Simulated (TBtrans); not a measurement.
# Eigenchannels: C₂ in line between two Rh chains

The transmission of C₂ in line between two Rh chains is taken apart here into eigenchannels, independent ways through the junction (PBE in SIESTA and TBtrans, DZP basis). They are numbered by size at each energy, so that one number can stand for different waves at different energies. Both spins are treated alike.

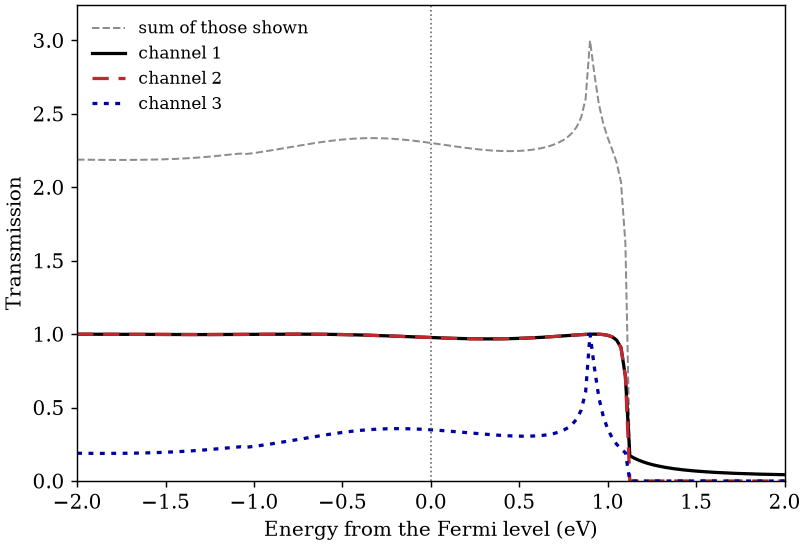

At the Fermi level channel 1, channel 2 and channel 3 pass 0.98, 0.98 and 0.35 of an electron wave for each spin. In this window channel 2 passes more than a tenth only up to 1.10 eV. The leads are straight, evenly spaced chains, which a free chain of such atoms needn't be.

Values given without a source come from calculations.

The run (TBtrans, transmission, PBE, Rh6C, 14 atoms, k-mesh 1×1×2, basis DZP, transverse mesh 1×1) took 3 s on 4 MPI ranks of Intel Xeon Platinum 8559C (Emerald Rapids), shared host. The earlier runs whose files it reads are not counted.
